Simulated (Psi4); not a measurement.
Molecular dynamics, with input and output: BH$_{3}$F (charge −1) (part 1 of 2)

System: BH$_{3}$F, charge −1.
Method: BP86/6-31G, RKS (Psi4 1.11).

The geometry comes from this level: GFN2-xTB.

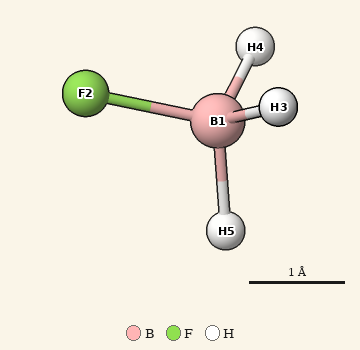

*The input geometry (ball-and-stick view, seen at a tilt; atoms are numbered from 1 in the order of the input).*

Bond lengths as drawn: B–F 1.45 Å and B–H 1.23 Å.

Input file (run.py):
```python
import numpy as np
from ase.calculators.psi4 import Psi4
from ase.io import read
from ase import units
from ase.md.velocitydistribution import MaxwellBoltzmannDistribution, Stationary
from ase.md.verlet import VelocityVerlet

atoms = read('bfh3.xyz')
calc = Psi4(atoms=atoms, method='bp86', basis='6-31G', memory='1600MB', num_threads=1, charge=-1, multiplicity=1, label='bfh3', reference='rks')
atoms.calc = calc

MaxwellBoltzmannDistribution(atoms, temperature_K=100.0, rng=np.random.default_rng(467))
Stationary(atoms)
dyn = VelocityVerlet(atoms, 0.25 * units.fs)
def show():
    ep, ek = atoms.get_potential_energy(), atoms.get_kinetic_energy()
    print(f'step {dyn.nsteps:3d}  Epot {ep:14.6f}  Ekin {ek:9.6f}  Etot {ep + ek:14.6f} eV  T {atoms.get_temperature():7.1f} K')
dyn.attach(show)
dyn.run(25)
```

File bfh3.xyz:
```
5
BFH3
B     -0.000350     0.000360    -0.057130
F      0.012500    -0.020940     1.389230
H      1.160070     0.011720    -0.454270
H     -0.590550     1.012650    -0.424140
H     -0.581670    -1.003790    -0.453700
```

Command:
```bash
python run.py
```

Log:
```
gradient() will perform analytic gradient computation.

   => Loading Basis Set <=

    Name: 6-31G
    Role: ORBITAL
    Keyword: BASIS

         ---------------------------------------------------------
                                   SCF
                              RKS Reference
                        1 Threads,   1525 MiB Core
         ---------------------------------------------------------

  ==> Geometry <==

    Molecular point group: c1
    Full point group: C1

    Geometry (in Angstrom), charge = -1, multiplicity = 1:

       Center              X                  Y                   Z               Mass
    ------------   -----------------  -----------------  -----------------  -----------------
         B           -0.003770535793     0.012129701286    -0.793606431218    11.009305360000
         F           -0.001903516667    -0.004360896439     0.661427577684    18.998403162730
         H            1.221293006798    -0.012861292123    -1.207315168386     1.007825032230
         H           -0.601014771619     1.014546021280    -1.306767846306     1.007825032230
         H           -0.543206566489    -1.051980678415    -1.285199722277     1.007825032230

  Running in c1 symmetry.

  Rotational constants: A =      3.90322  B =      0.75917  C =      0.75543 [cm^-1]
  Rotational constants: A = 117015.52063  B =  22759.35423  C =  22647.29515 [MHz]
  Nuclear repulsion =   29.603198906812750

  Charge       = -1
  Multiplicity = 1
  Electrons    = 18
  Nalpha       = 9
  Nbeta        = 9

  ==> Algorithm <==

  SCF Algorithm Type is DF.
  DIIS enabled.
  MOM disabled.
  Fractional occupation disabled.
  Guess Type is SAD.
  Energy threshold   = 1.00e-08
  Density threshold  = 1.00e-08
  Integral threshold = 1.00e-12

  ==> Primary Basis <==

  Basis Set: 6-31G
    Blend: 6-31G
    Number of shells: 16
    Number of basis functions: 24
    Number of Cartesian functions: 24
    Spherical Harmonics?: false
    Max angular momentum: 1

  ==> DFT Potential <==

   => LibXC <=

    Version 7.1.2

   => Composite Functional: BP86 <=

    BP86 GGA Exchange-Correlation Functional

    Deriv               =              1
    GGA                 =           TRUE
    Meta                =          FALSE

    Exchange Hybrid     =          FALSE
    MP2 Hybrid          =          FALSE

   => Exchange Functionals <=

    1.0000     XC_GGA_X_B88

   => Correlation Functionals <=

    1.0000     XC_GGA_C_P86

   => LibXC Density Thresholds  <==

    XC_GGA_C_P86:  1.00E-15
    XC_GGA_X_B88:  1.00E-15

   => Molecular Quadrature <=

    Radial Scheme          =       TREUTLER
    Pruning Scheme         =           NONE
    Nuclear Scheme         =       TREUTLER

    Blocking Scheme        =         OCTREE
    BS radius alpha        =              1
    Pruning alpha          =              1
    Radial Points          =             75
    Spherical Points       =            302
    Total Points           =         109092
    Total Blocks           =            882
    Max Points             =            256
    Max Functions          =             24
    Weights Tolerance      =       1.00E-15

   => Loading Basis Set <=

    Name: (6-31G AUX)
    Role: JKFIT
    Keyword: DF_BASIS_SCF

  ==> Integral Setup <==

  DFHelper Memory: AOs need 0.002 GiB; user supplied 1.046 GiB.
  SCF_SUBTYPE=INCORE selected. In-core MEM_DF algorithm will be used.
  Using in-core AOs.

  ==> MemDFJK: Density-Fitted J/K Matrices <==

    J tasked:                   Yes
    K tasked:                    No
    wK tasked:                   No
    Memory [MiB]:              1071
    Algorithm:                 Core
    Schwarz Cutoff:           1E-12
    Mask sparsity (%):       0.0000
    Fitting Condition:        1E-10

   => Auxiliary Basis Set <=

  Basis Set: (6-31G AUX)
    Blend: CC-PVDZ-JKFIT
    Number of shells: 75
    Number of basis functions: 237
    Number of Cartesian functions: 237
    Spherical Harmonics?: false
    Max angular momentum: 3

  Cached 100.0% of DFT collocation blocks in 0.072 [GiB].

  Minimum eigenvalue in the overlap matrix is 1.8386561505E-02.
  Reciprocal condition number of the overlap matrix is 4.7734853421E-03.
    Using symmetric orthogonalization.

  ==> Pre-Iterations <==

  SCF Guess: Superposition of Atomic Densities via on-the-fly atomic UHF (no occupation information).

   -------------------------
    Irrep   Nso     Nmo
   -------------------------
     A         24      24
   -------------------------
    Total      24      24
   -------------------------

  ==> Iterations <==

                           Total Energy        Delta E     RMS |[F,P]|

   @DF-RKS iter SAD:  -125.97811441646448   -1.25978e+02   0.00000e+00
   @DF-RKS iter   1:  -126.36166571368400   -3.83551e-01   2.08887e-02 DIIS/ADIIS
   @DF-RKS iter   2:  -126.30442233776110    5.72434e-02   2.76089e-02 DIIS/ADIIS
   @DF-RKS iter   3:  -126.50001471746386   -1.95592e-01   5.81521e-03 DIIS/ADIIS
   @DF-RKS iter   4:  -126.50801317409157   -7.99846e-03   1.24548e-03 DIIS/ADIIS
   @DF-RKS iter   5:  -126.50849181136741   -4.78637e-04   1.61920e-04 DIIS/ADIIS
   @DF-RKS iter   6:  -126.50850073071729   -8.91935e-06   1.32085e-05 DIIS
   @DF-RKS iter   7:  -126.50850078539868   -5.46814e-08   1.44478e-06 DIIS
   @DF-RKS iter   8:  -126.50850078556832   -1.69635e-10   1.81424e-07 DIIS
   @DF-RKS iter   9:  -126.50850078653789   -9.69578e-10   8.70663e-09 DIIS
  Energy and wave function converged.

  ==> Post-Iterations <==

   Electrons on quadrature grid:
      Ntotal   =   18.0000093484 ; deviation = 9.348e-06

    Orbital Energies [Eh]
    ---------------------

    Doubly Occupied:

       1A    -23.978993     2A     -6.261340     3A     -0.770364
       4A     -0.194803     5A     -0.095494     6A     -0.083277
       7A     -0.080967     8A      0.019662     9A      0.027147

    Virtual:

      10A      0.337538    11A      0.384299    12A      0.388850
      13A      0.398366    14A      0.632283    15A      0.633519
      16A      0.721428    17A      0.850782    18A      1.123057
      19A      1.132011    20A      1.141738    21A      1.479303
      22A      1.492825    23A      1.499101    24A      2.163133

    Final Occupation by Irrep:
              A
    DOCC [     9 ]
    NA   [     9 ]
    NB   [     9 ]

  @DF-RKS Final Energy:  -126.50850078653789

   => Energetics <=

    Nuclear Repulsion Energy =             29.6031989068127501
    One-Electron Energy =                -238.0105139025295671
    Two-Electron Energy =                  97.7794067227626442
    DFT Exchange-Correlation Energy =     -15.8805925135837001
    Empirical Dispersion Energy =           0.0000000000000000
    VV10 Nonlocal Energy =                  0.0000000000000000
    Total Energy =                       -126.5085007865378941

Computation Completed

Properties will be evaluated at   0.000000,   0.000000,   0.000000 [a0]

Properties computed using the SCF density matrix

 Multipole Moments:

 ------------------------------------------------------------------------------------
     Multipole            Electronic (a.u.)      Nuclear  (a.u.)        Total (a.u.)
 ------------------------------------------------------------------------------------

 L = 1.  Multiply by 2.5417464519 to convert [e a0] to [Debye]
 Dipole X            :         -0.1284731            0.0776438           -0.0508293
 Dipole Y            :          0.0958757           -0.0546046            0.0412711
 Dipole Z            :          4.5320519           -3.4288451            1.1032068
 Magnitude           :                                                    1.1051480

 ------------------------------------------------------------------------------------

	total time  =          1 seconds =       0.02 minutes

         ------------------------------------------------------------
                                   SCF GRAD
         ------------------------------------------------------------

  ==> Geometry <==

    Molecular point group: c1
    Full point group: C1

    Geometry (in Angstrom), charge = -1, multiplicity = 1:

       Center              X                  Y                   Z               Mass
    ------------   -----------------  -----------------  -----------------  -----------------
         B           -0.003770535793     0.012129701286    -0.793606431218    11.009305360000
         F           -0.001903516667    -0.004360896439     0.661427577684    18.998403162730
         H            1.221293006798    -0.012861292123    -1.207315168386     1.007825032230
         H           -0.601014771619     1.014546021280    -1.306767846306     1.007825032230
         H           -0.543206566489    -1.051980678415    -1.285199722277     1.007825032230

  Nuclear repulsion =   29.603198906812750

  ==> Basis Set <==

  Basis Set: 6-31G
    Blend: 6-31G
    Number of shells: 16
    Number of basis functions: 24
    Number of Cartesian functions: 24
    Spherical Harmonics?: false
    Max angular momentum: 1

  ==> DFJKGrad: Density-Fitted SCF Gradients <==

    Gradient:                    1
    J tasked:                  Yes
    K tasked:                   No
    wK tasked:                  No
    Integrals threads:           1
    Memory [MiB]:             1144
    Schwarz Cutoff:          1E-12
    Fitting Condition:       1E-10

   => Auxiliary Basis Set <=

  Basis Set: (6-31G AUX)
    Blend: CC-PVDZ-JKFIT
    Number of shells: 75
    Number of basis functions: 237
    Number of Cartesian functions: 237
    Spherical Harmonics?: false
    Max angular momentum: 3

  ==> DFT Potential <==

   => LibXC <=

    Version 7.1.2

   => Composite Functional: BP86 <=

    BP86 GGA Exchange-Correlation Functional

    Deriv               =              1
    GGA                 =           TRUE
    Meta                =          FALSE

    Exchange Hybrid     =          FALSE
    MP2 Hybrid          =          FALSE

   => Exchange Functionals <=

    1.0000     XC_GGA_X_B88

   => Correlation Functionals <=

    1.0000     XC_GGA_C_P86

   => LibXC Density Thresholds  <==

    XC_GGA_C_P86:  1.00E-15
    XC_GGA_X_B88:  1.00E-15

   => Molecular Quadrature <=

    Radial Scheme          =       TREUTLER
    Pruning Scheme         =           NONE
    Nuclear Scheme         =       TREUTLER

    Blocking Scheme        =         OCTREE
    BS radius alpha        =              1
    Pruning alpha          =              1
    Radial Points          =             75
    Spherical Points       =            302
    Total Points           =         109092
    Total Blocks           =            882
    Max Points             =            256
    Max Functions          =             24
    Weights Tolerance      =       1.00E-15

  -Total Gradient:
     Atom            X                  Y                   Z
    ------   -----------------  -----------------  -----------------
       1       -0.009903565119     0.009531350709     0.027061264990
       2        0.004884745599    -0.002381318441    -0.018556627294
       3        0.009100232096    -0.003131696318     0.000319556694
       4       -0.002856914135     0.003353646242    -0.004832316237
       5       -0.001223322650    -0.007367110762    -0.004015527670

	total time  =          0 seconds =       0.00 minutes
```

Standard output:
```
step   0  Epot   -3442.421238  Ekin  0.057806  Etot   -3442.363433 eV  T    89.4 K
step   1  Epot   -3442.417303  Ekin  0.053890  Etot   -3442.363413 eV  T    83.4 K
step   2  Epot   -3442.414078  Ekin  0.050679  Etot   -3442.363399 eV  T    78.4 K
step   3  Epot   -3442.411736  Ekin  0.048343  Etot   -3442.363393 eV  T    74.8 K
step   4  Epot   -3442.410408  Ekin  0.047021  Etot   -3442.363388 eV  T    72.8 K
step   5  Epot   -3442.410195  Ekin  0.046812  Etot   -3442.363383 eV  T    72.4 K
step   6  Epot   -3442.411153  Ekin  0.047773  Etot   -3442.363381 eV  T    73.9 K
step   7  Epot   -3442.413288  Ekin  0.049906  Etot   -3442.363382 eV  T    77.2 K
step   8  Epot   -3442.416552  Ekin  0.053164  Etot   -3442.363389 eV  T    82.3 K
step   9  Epot   -3442.420844  Ekin  0.057443  Etot   -3442.363401 eV  T    88.9 K
step  10  Epot   -3442.426011  Ekin  0.062591  Etot   -3442.363419 eV  T    96.8 K
step  11  Epot   -3442.431855  Ekin  0.068417  Etot   -3442.363438 eV  T   105.9 K
step  12  Epot   -3442.438145  Ekin  0.074693  Etot   -3442.363452 eV  T   115.6 K
step  13  Epot   -3442.444634  Ekin  0.081174  Etot   -3442.363460 eV  T   125.6 K
step  14  Epot   -3442.451075  Ekin  0.087607  Etot   -3442.363467 eV  T   135.6 K
```

Run time: the Psi4 run behind this (5 atoms in its input) took 25 s of wall time on one thread of Intel Xeon 6975P-C (Granite Rapids). The host was shared, so the time is rough.
